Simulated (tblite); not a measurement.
# C4HF5N: geometry relaxation (part 2 of 3)

The same run, continued: C4HF5N, multiplicity 2, SMILES N#C[C](C(F)F)C(F)(F)F; GFN2-xTB geometry optimisation, gas phase (tblite 0.8.0). It belongs to a series of runs on one base structure; here: H removed from sp3 C.

Geometry of the input (Å):
```
N  -0.5042  2.7026  0.0039
C  -0.2888  1.5934  0.1867
C  0.0088  0.1777  0.4663
C  -1.1809  -0.6596  0.0872
F  -1.4099  -0.4659  -1.2632
F  -0.9386  -2.0290  0.3064
C  1.2874  -0.1616  -0.2085
F  1.6409  -1.4829  -0.0004
F  1.1544  0.0833  -1.5669
F  2.3015  0.6579  0.2873
H  -2.0653  -0.4132  0.7152
```

**Trajectory as extended XYZ, continued**
```
11
Properties=species:S:1:pos:R:3:forces:R:3 step=79 energy=-967.22889
N    -0.3528    2.5901    1.1138   -0.0260   0.0230   0.0190
C    -0.2339    1.5493    0.6214   -0.0150  -0.0640  -0.0380
C    -0.0877    0.3198    0.0364    0.0200   0.0200   0.0180
C    -1.2521   -0.6101   -0.1663    0.0440  -0.0010   0.0030
F    -1.4413   -0.8502   -1.4821   -0.0360   0.0130  -0.0130
F    -0.9935   -1.8049    0.4104   -0.0430   0.0370  -0.0070
C     1.2954   -0.1369   -0.3559    0.0310  -0.0210  -0.0260
F     1.8740   -0.8422    0.6318   -0.0290   0.0610  -0.0290
F     1.2930   -0.9140   -1.4373    0.0140   0.0660   0.0580
F     2.0940    0.9071   -0.6073   -0.0070  -0.1000  -0.0050
H    -2.1895   -0.2054    0.2489    0.0470  -0.0340   0.0190
11
Properties=species:S:1:pos:R:3:forces:R:3 step=83 energy=-967.23126
N    -0.3337    2.5925    1.1109   -0.0320  -0.1030  -0.0470
C    -0.2340    1.5503    0.6141   -0.0220   0.1290   0.0610
C    -0.0922    0.3212    0.0318    0.0070  -0.0280  -0.0120
C    -1.2511   -0.6108   -0.1756   -0.0480  -0.0120   0.0040
F    -1.4800   -0.8082   -1.4940    0.0170   0.0160   0.0200
F    -0.9732   -1.8193    0.3572    0.0130  -0.0370  -0.0210
C     1.2926   -0.1388   -0.3461    0.0140   0.0220   0.0290
F     1.8810   -0.7932    0.6684   -0.0080  -0.0170   0.0340
F     1.2960   -0.9545   -1.3930   -0.0030  -0.0440  -0.0500
F     2.0799    0.8989   -0.6392    0.0750   0.0340  -0.0430
H    -2.1799   -0.2355    0.2794   -0.0130   0.0400   0.0250
11
Properties=species:S:1:pos:R:3:forces:R:3 step=87 energy=-967.23384
N    -0.3207    2.6044    1.0853   -0.0580   0.0120   0.0230
C    -0.2356    1.5529    0.6087    0.0020  -0.0280  -0.0350
C    -0.0958    0.3158    0.0396    0.0100   0.0150  -0.0010
C    -1.2557   -0.6158   -0.1790    0.0340   0.0210   0.0170
F    -1.5234   -0.7359   -1.5002   -0.0150   0.0250   0.0240
F    -0.9499   -1.8516    0.2674   -0.0170   0.0110  -0.0010
C     1.2938   -0.1410   -0.3302   -0.0190   0.0140  -0.0150
F     1.8954   -0.7354    0.7118    0.0220  -0.0490   0.0500
F     1.2970   -1.0068   -1.3365    0.0020  -0.0430  -0.0270
F     2.0709    0.8871   -0.6826    0.0110   0.0280  -0.0210
H    -2.1707   -0.2712    0.3298    0.0270  -0.0050  -0.0140
11
Properties=species:S:1:pos:R:3:forces:R:3 step=91 energy=-967.23678
N    -0.3569    2.6127    1.0431   -0.0280  -0.0670  -0.0410
C    -0.2432    1.5611    0.5706   -0.0150   0.0700   0.0480
C    -0.0870    0.3128    0.0317    0.0120   0.0110   0.0050
C    -1.2514   -0.6165   -0.1702    0.0030   0.0010  -0.0350
F    -1.6003   -0.6462   -1.4798   -0.0020  -0.0030   0.0130
F    -0.9276   -1.8779    0.1735    0.0160   0.0440  -0.0020
C     1.3063   -0.1466   -0.3180   -0.0090  -0.0490   0.0120
F     1.8928   -0.7186    0.7488    0.0400   0.0290  -0.0120
F     1.3246   -1.0390   -1.2998   -0.0400  -0.0650  -0.0530
F     2.0860    0.8705   -0.6952   -0.0080   0.0150   0.0610
H    -2.1377   -0.3095    0.4091    0.0310   0.0140   0.0040
11
Properties=species:S:1:pos:R:3:forces:R:3 step=95 energy=-967.23904
N    -0.4055    2.6213    1.0077   -0.0120   0.0580   0.0140
C    -0.2498    1.5677    0.5552    0.0120  -0.0730  -0.0130
C    -0.0752    0.3112    0.0399   -0.0080   0.0000  -0.0070
C    -1.2444   -0.6121   -0.1583   -0.0150   0.0170  -0.0210
F    -1.6065   -0.6196   -1.4648   -0.0190  -0.0290  -0.0010
F    -0.9227   -1.8772    0.1667    0.0250  -0.0020  -0.0140
C     1.3126   -0.1585   -0.3174   -0.0110   0.0270   0.0030
F     1.8946   -0.7575    0.7341    0.0260  -0.0570   0.0230
F     1.3226   -1.0262   -1.3250   -0.0300   0.0240   0.0410
F     2.1027    0.8630   -0.6592    0.0070   0.0150  -0.0220
H    -2.1230   -0.3094    0.4350    0.0240   0.0200  -0.0020
11
Properties=species:S:1:pos:R:3:forces:R:3 step=100 energy=-967.24017
N    -0.4291    2.6297    0.9884    0.0090   0.0010  -0.0020
C    -0.2554    1.5736    0.5469   -0.0010   0.0110  -0.0010
C    -0.0716    0.3167    0.0376   -0.0040  -0.0050   0.0000
C    -1.2390   -0.6096   -0.1579    0.0020  -0.0080  -0.0010
F    -1.6232   -0.6136   -1.4575   -0.0040  -0.0010   0.0080
F    -0.9032   -1.8749    0.1532   -0.0020   0.0000  -0.0030
C     1.3148   -0.1606   -0.3118   -0.0080   0.0010   0.0040
F     1.8870   -0.7825    0.7326    0.0050  -0.0020   0.0160
F     1.3153   -1.0178   -1.3276   -0.0060  -0.0050  -0.0190
F     2.1175    0.8544   -0.6424    0.0050   0.0120   0.0040
H    -2.1076   -0.3127    0.4526    0.0040  -0.0030  -0.0070
11
Properties=species:S:1:pos:R:3:forces:R:3 step=104 energy=-967.24036
N    -0.4310    2.6383    0.9704    0.0120  -0.0090  -0.0070
C    -0.2564    1.5784    0.5381   -0.0090  -0.0030   0.0010
C    -0.0712    0.3164    0.0413   -0.0090   0.0080  -0.0040
C    -1.2365   -0.6125   -0.1541   -0.0160   0.0090  -0.0050
F    -1.6313   -0.6078   -1.4509    0.0150  -0.0050  -0.0030
F    -0.8960   -1.8789    0.1460   -0.0080   0.0110  -0.0020
C     1.3146   -0.1617   -0.3078   -0.0080   0.0010  -0.0030
F     1.8829   -0.7971    0.7303   -0.0010  -0.0120   0.0090
F     1.3124   -1.0065   -1.3347    0.0080  -0.0080  -0.0060
F     2.1213    0.8537   -0.6250    0.0160   0.0220  -0.0030
H    -2.1033   -0.3196    0.4603    0.0010  -0.0140   0.0220
11
Properties=species:S:1:pos:R:3:forces:R:3 step=108 energy=-967.24177
N    -0.4373    2.6732    0.8669   -0.0130   0.0580   0.0140
C    -0.2678    1.5986    0.4725   -0.0010  -0.0150  -0.0050
C    -0.0745    0.3201    0.0259    0.0130  -0.0290  -0.0100
C    -1.2317   -0.6256   -0.1338   -0.0030   0.0260   0.0160
F    -1.7075   -0.5845   -1.4021    0.0100  -0.0020  -0.0260
F    -0.8546   -1.8940    0.1015   -0.0110   0.0130  -0.0030
C     1.3175   -0.1609   -0.2936    0.0030   0.0000  -0.0330
F     1.8238   -0.8804    0.7206    0.0060  -0.0140  -0.0180
F     1.3438   -0.9303   -1.3808    0.0050  -0.0130   0.0310
F     2.1588    0.8539   -0.5047   -0.0160   0.0030   0.0150
H    -2.0651   -0.3673    0.5415    0.0070  -0.0250   0.0190
11
Properties=species:S:1:pos:R:3:forces:R:3 step=112 energy=-967.24235
N    -0.4457    2.6852    0.8363   -0.0060   0.0100  -0.0040
C    -0.2714    1.6056    0.4569    0.0060  -0.0130   0.0010
C    -0.0731    0.3207    0.0284    0.0030  -0.0020  -0.0020
C    -1.2296   -0.6267   -0.1265   -0.0040  -0.0040  -0.0040
F    -1.7184   -0.5724   -1.3909    0.0050   0.0000   0.0250
F    -0.8474   -1.8971    0.0895   -0.0070   0.0210  -0.0090
C     1.3183   -0.1627   -0.2905    0.0190  -0.0070  -0.0020
F     1.8140   -0.9062    0.7129   -0.0060   0.0150  -0.0320
F     1.3478   -0.9139   -1.3910    0.0060   0.0200   0.0360
F     2.1665    0.8522   -0.4747   -0.0290  -0.0330   0.0050
H    -2.0558   -0.3821    0.5635    0.0130  -0.0070  -0.0130
11
Properties=species:S:1:pos:R:3:forces:R:3 step=116 energy=-967.24313
N    -0.4552    2.7082    0.7558   -0.0060  -0.0250  -0.0060
C    -0.2781    1.6148    0.4189    0.0140   0.0110   0.0020
C    -0.0715    0.3166    0.0348   -0.0070   0.0140   0.0100
C    -1.2270   -0.6318   -0.1131   -0.0080  -0.0230  -0.0160
F    -1.7660   -0.5276   -1.3551   -0.0020   0.0020   0.0570
F    -0.8315   -1.9070    0.0332   -0.0090   0.0140  -0.0020
C     1.3222   -0.1668   -0.2739   -0.0050  -0.0160  -0.0180
F     1.8014   -0.9452    0.7095   -0.0130   0.0320  -0.0150
F     1.3631   -0.8836   -1.3975   -0.0040  -0.0020   0.0090
F     2.1754    0.8485   -0.4187    0.0120  -0.0060   0.0200
H    -2.0275   -0.4233    0.6199    0.0280  -0.0010  -0.0420
11
Properties=species:S:1:pos:R:3:forces:R:3 step=120 energy=-967.22870
N    -0.5305    2.7749    0.3970    0.0920  -0.3250  -0.0500
C    -0.3060    1.6526    0.2091   -0.0820   0.2090   0.0290
C    -0.0643    0.3184   -0.0040   -0.0710   0.0470  -0.0220
C    -1.2079   -0.6554   -0.0627   -0.2500  -0.1240  -0.1520
F    -2.0619   -0.3397   -1.0966    0.4790  -0.2690   0.5610
F    -0.7683   -1.9213   -0.2597   -0.3390   0.5730   0.0490
C     1.3438   -0.1765   -0.2132    0.1080   0.0180  -0.0340
F     1.6825   -1.0902    0.7108   -0.0120   0.0770  -0.1060
F     1.4935   -0.7489   -1.4158   -0.0010   0.0570   0.1760
F     2.2440    0.8117   -0.1318   -0.1960  -0.1650  -0.0080
H    -1.8197   -0.6228    0.8808    0.2710  -0.0980  -0.4420
11
Properties=species:S:1:pos:R:3:forces:R:3 step=124 energy=-967.24765
N    -0.5061    2.7538    0.5053   -0.0150   0.1440   0.0340
C    -0.2984    1.6411    0.2700   -0.0070  -0.0730  -0.0270
C    -0.0671    0.3191    0.0026    0.0000  -0.0610  -0.0270
C    -1.2127   -0.6482   -0.0799   -0.0060   0.0060  -0.0160
F    -1.9801   -0.3940   -1.1688    0.0170  -0.0160   0.0120
F    -0.7888   -1.9167   -0.1817   -0.0170   0.0380  -0.0070
C     1.3368   -0.1728   -0.2314   -0.0610   0.0190  -0.0010
F     1.7148   -1.0378    0.7162    0.0260  -0.1120   0.1160
F     1.4583   -0.7955   -1.4035   -0.0160  -0.0580  -0.1010
F     2.2210    0.8210   -0.2204    0.0660   0.1300   0.0040
H    -1.8722   -0.5674    0.8055    0.0140  -0.0180   0.0130
11
Properties=species:S:1:pos:R:3:forces:R:3 step=129 energy=-967.25103
N    -0.5202    2.7740    0.3984    0.0200  -0.0500  -0.0050
C    -0.3073    1.6526    0.2056   -0.0240   0.0490  -0.0050
C    -0.0673    0.3216   -0.0134   -0.0230  -0.0090  -0.0080
C    -1.2066   -0.6544   -0.0670   -0.0680  -0.0320  -0.0330
F    -2.0599   -0.3519   -1.0802    0.1030  -0.0540   0.1240
F    -0.7796   -1.9125   -0.2668   -0.0690   0.1320   0.0010
C     1.3400   -0.1740   -0.2130   -0.0100   0.0040   0.0100
F     1.6749   -1.0840    0.7120    0.0050  -0.0260   0.0300
F     1.4981   -0.7503   -1.4071    0.0040  -0.0160  -0.0290
F     2.2321    0.8120   -0.1280    0.0070   0.0310   0.0000
H    -1.7986   -0.6305    0.8735    0.0540  -0.0270  -0.0850
11
Properties=species:S:1:pos:R:3:forces:R:3 step=133 energy=-967.24850
N    -0.5360    2.8024    0.1812    0.0480  -0.2520  -0.0320
C    -0.3229    1.6687    0.0679   -0.0230   0.1740   0.0140
C    -0.0713    0.3257   -0.0545   -0.0970   0.0330   0.0050
C    -1.1973   -0.6658   -0.0447   -0.2650  -0.1480  -0.0840
F    -2.2226   -0.2618   -0.8566    0.4880  -0.2500   0.4030
F    -0.7922   -1.8856   -0.4698   -0.2480   0.4530   0.1370
C     1.3437   -0.1745   -0.1727    0.0040   0.0010  -0.0260
F     1.5962   -1.1457    0.7163   -0.0070   0.0190  -0.0160
F     1.5929   -0.6762   -1.3879   -0.0050  -0.0040   0.0410
F     2.2349    0.7938    0.0418   -0.0280  -0.0120   0.0070
H    -1.6202   -0.7784    0.9930    0.1320  -0.0130  -0.4480
11
Properties=species:S:1:pos:R:3:forces:R:3 step=137 energy=-967.26130
N    -0.5281    2.7996    0.2057    0.0090  -0.0740  -0.0170
C    -0.3207    1.6674    0.0819   -0.0060   0.0710   0.0080
C    -0.0728    0.3264   -0.0508   -0.0130   0.0000   0.0050
C    -1.1986   -0.6649   -0.0470   -0.0310  -0.0240  -0.0130
F    -2.1967   -0.2799   -0.8744    0.0470  -0.0240   0.0600
F    -0.7966   -1.8832   -0.4446   -0.0310   0.0570   0.0010
C     1.3410   -0.1731   -0.1775   -0.0030  -0.0020   0.0050
F     1.6014   -1.1399    0.7141   -0.0040   0.0100   0.0030
F     1.5819   -0.6819   -1.3901    0.0020  -0.0110  -0.0060
F     2.2312    0.7975    0.0260    0.0050   0.0030   0.0070
H    -1.6366   -0.7653    0.9706    0.0250  -0.0060  -0.0540
11
Properties=species:S:1:pos:R:3:forces:R:3 step=141 energy=-967.26763
N    -0.5328    2.8087    0.1115    0.0000  -0.0380  -0.0150
C    -0.3258    1.6733    0.0219   -0.0090   0.0900   0.0080
C    -0.0759    0.3309   -0.0710   -0.0010  -0.0450   0.0070
C    -1.1933   -0.6689   -0.0389   -0.0250   0.0010   0.0190
F    -2.2564   -0.2488   -0.7556    0.0260  -0.0050   0.0340
F    -0.8168   -1.8570   -0.5381   -0.0090  -0.0040  -0.0220
C     1.3394   -0.1718   -0.1600   -0.0090  -0.0020   0.0030
F     1.5627   -1.1593    0.7186   -0.0040   0.0000   0.0070
F     1.6218   -0.6550   -1.3742    0.0020  -0.0160  -0.0110
F     2.2268    0.7885    0.0963    0.0100   0.0150   0.0100
H    -1.5442   -0.8378    1.0036    0.0190   0.0030  -0.0400
11
Properties=species:S:1:pos:R:3:forces:R:3 step=145 energy=-967.26325
N    -0.5492    2.8243   -0.0835    0.0450  -0.2320  -0.0240
C    -0.3348    1.6853   -0.0983   -0.0300   0.1360   0.0140
C    -0.0798    0.3381   -0.1021   -0.0980   0.0480   0.0100
C    -1.1808   -0.6763   -0.0195   -0.3240  -0.1440  -0.0430
F    -2.3589   -0.1858   -0.5018    0.6310  -0.3100   0.2610
F    -0.8756   -1.7951   -0.7283   -0.2190   0.4280   0.2760
C     1.3361   -0.1701   -0.1237    0.0540   0.0030  -0.0270
F     1.4905   -1.1979    0.7252    0.0120   0.0430  -0.0530
F     1.6951   -0.6040   -1.3400   -0.0170   0.0260   0.1180
F     2.2147    0.7701    0.2336   -0.0730  -0.0740  -0.0340
H    -1.3518   -0.9861    1.0523    0.0190   0.0770  -0.4990
11
Properties=species:S:1:pos:R:3:forces:R:3 step=149 energy=-967.27650
N    -0.5437    2.8187   -0.0205    0.0060  -0.0390  -0.0180
C    -0.3316    1.6814   -0.0577   -0.0110   0.0340   0.0100
C    -0.0786    0.3358   -0.0898   -0.0110   0.0080  -0.0020
C    -1.1849   -0.6736   -0.0254   -0.0260  -0.0150  -0.0120
F    -2.3195   -0.2077   -0.5821    0.0440  -0.0150   0.0370
F    -0.8600   -1.8125   -0.6654   -0.0200   0.0380   0.0070
C     1.3366   -0.1706   -0.1354    0.0030   0.0070  -0.0070
F     1.5150   -1.1846    0.7229    0.0040  -0.0120   0.0080
F     1.6688   -0.6216   -1.3504    0.0010   0.0000   0.0150
F     2.2179    0.7760    0.1872    0.0030   0.0000  -0.0030
H    -1.4147   -0.9386    1.0306    0.0080  -0.0060  -0.0350
11
Properties=species:S:1:pos:R:3:forces:R:3 step=153 energy=-967.28013
N    -0.5474    2.8219   -0.0823    0.0080  -0.0480  -0.0140
C    -0.3342    1.6841   -0.0922   -0.0110   0.0340   0.0050
C    -0.0801    0.3385   -0.0965   -0.0110   0.0090   0.0030
C    -1.1811   -0.6756   -0.0194   -0.0270  -0.0220  -0.0050
F    -2.3416   -0.1912   -0.4988    0.0490  -0.0240   0.0340
F    -0.8853   -1.7870   -0.7222   -0.0260   0.0540   0.0190
C     1.3349   -0.1696   -0.1236    0.0040   0.0040  -0.0030
F     1.4946   -1.1952    0.7250    0.0060  -0.0040   0.0050
F     1.6880   -0.6070   -1.3376    0.0040   0.0010   0.0110
F     2.2127    0.7706    0.2264    0.0020  -0.0030  -0.0020
H    -1.3551   -0.9869    1.0353    0.0030   0.0000  -0.0510
11
Properties=species:S:1:pos:R:3:forces:R:3 step=158 energy=-967.28362
N    -0.5514    2.8223   -0.1519    0.0010  -0.0100  -0.0110
C    -0.3367    1.6853   -0.1301   -0.0010  -0.0080   0.0020
C    -0.0812    0.3403   -0.1011   -0.0120   0.0100   0.0050
C    -1.1777   -0.6774   -0.0120   -0.0260  -0.0140  -0.0060
F    -2.3614   -0.1742   -0.4042    0.0480  -0.0240   0.0260
F    -0.9202   -1.7543   -0.7822   -0.0200   0.0430   0.0150
C     1.3339   -0.1682   -0.1102    0.0000   0.0000   0.0040
F     1.4766   -1.2064    0.7268    0.0060   0.0060   0.0020
F     1.7085   -0.5903   -1.3229    0.0060   0.0010   0.0000
F     2.2064    0.7658    0.2682    0.0020  -0.0060   0.0000
H    -1.2915   -1.0402    1.0336   -0.0050   0.0010  -0.0350
11
Properties=species:S:1:pos:R:3:forces:R:3 step=162 energy=-967.28585
N    -0.5524    2.8208   -0.2158    0.0080  -0.0540  -0.0050
C    -0.3382    1.6842   -0.1629   -0.0050   0.0340  -0.0040
C    -0.0823    0.3405   -0.1024   -0.0090   0.0120   0.0010
C    -1.1759   -0.6793   -0.0045   -0.0260  -0.0230  -0.0040
F    -2.3746   -0.1596   -0.3195    0.0540  -0.0320   0.0210
F    -0.9561   -1.7231   -0.8331   -0.0210   0.0550   0.0310
C     1.3333   -0.1668   -0.0979    0.0060   0.0040  -0.0040
F     1.4646   -1.2150    0.7279    0.0070   0.0000   0.0020
F     1.7264   -0.5738   -1.3105    0.0000   0.0050   0.0100
F     2.2001    0.7629    0.3045   -0.0010  -0.0070  -0.0030
H    -1.2393   -1.0881    1.0283   -0.0120   0.0060  -0.0450
11
Properties=species:S:1:pos:R:3:forces:R:3 step=166 energy=-967.28789
N    -0.5540    2.8114   -0.3165   -0.0070   0.0300  -0.0080
C    -0.3389    1.6791   -0.2148    0.0070  -0.0300   0.0050
C    -0.0828    0.3391   -0.1008   -0.0010  -0.0070   0.0030
C    -1.1746   -0.6819    0.0086   -0.0190  -0.0070  -0.0030
F    -2.3875   -0.1393   -0.1853    0.0410  -0.0200   0.0060
F    -1.0217   -1.6660   -0.9056   -0.0090   0.0260   0.0170
C     1.3343   -0.1640   -0.0783   -0.0010  -0.0010  -0.0030
F     1.4545   -1.2279    0.7286    0.0010   0.0010   0.0000
F     1.7527   -0.5457   -1.2907   -0.0020   0.0010   0.0000
F     2.1904    0.7602    0.3585   -0.0010   0.0020   0.0010
H    -1.1670   -1.1624    1.0102   -0.0100   0.0060  -0.0200
11
Properties=species:S:1:pos:R:3:forces:R:3 step=170 energy=-967.28814
N    -0.5544    2.8060   -0.3572    0.0010  -0.0050  -0.0030
C    -0.3385    1.6756   -0.2342    0.0000  -0.0020   0.0040
C    -0.0825    0.3377   -0.0973    0.0000   0.0030   0.0010
C    -1.1746   -0.6829    0.0146    0.0000   0.0000   0.0000
F    -2.3887   -0.1317   -0.1342    0.0010   0.0010  -0.0010
F    -1.0494   -1.6412   -0.9306    0.0010   0.0020  -0.0010
C     1.3353   -0.1629   -0.0705    0.0020  -0.0010   0.0010
F     1.4540   -1.2336    0.7276   -0.0010   0.0040  -0.0030
F     1.7613   -0.5330   -1.2841    0.0000   0.0010   0.0010
F     2.1868    0.7597    0.3792   -0.0020  -0.0030  -0.0020
H    -1.1439   -1.1910    1.0006   -0.0020  -0.0010   0.0030
```

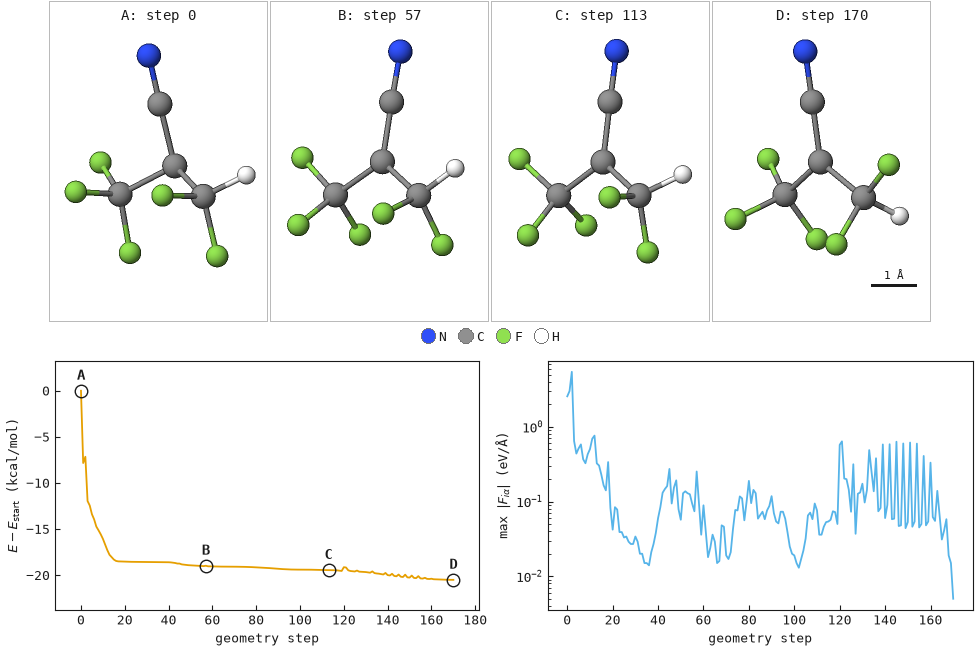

**Figure 1.** Frames of the relaxation (ball-and-stick view, seen at a tilt) above the curves, on which the letters mark them (steps are counted from 0).

Run time: the GFN2-xTB geometry optimisation behind this (11 atoms in its input) took 1 s of wall time on one thread of Arm Neoverse V1, with a peak memory of 0.18 GiB. The host was shared, so the time is rough.
